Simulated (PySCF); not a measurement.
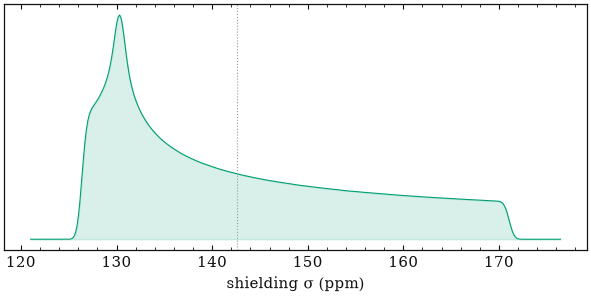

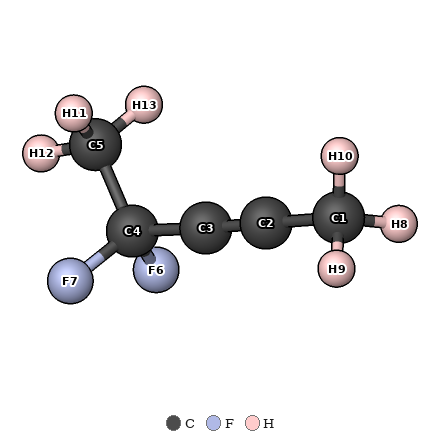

Static powder pattern (¹³C) from GIAO shielding tensors of C₅H₆F₂, SMILES CC#CC(C)(F)F, WP04/pcSseg-1, PySCF, at a PBE0-D3(BJ)/def2-SVP geometry (no frequency check); absolute shielding, one fixed geometry of the isolated molecule without any motion, no dipolar terms. The dotted line is the isotropic value; skew is 3(σiso − σ22)/span.

> The pattern belongs to C5. Give the principal values, span and skew.

C5: σ11, σ22, σ33 = 126, 130, 171 ppm, isotropic 143, span 45 ppm, skew 0.82.

Run time: the WP04/pcSseg-1 NMR shielding run behind this (13 atoms in its input) took 21 s on one thread of Arm Neoverse V1, with a peak memory of 0.77 GiB. The host was shared, so the time is rough.
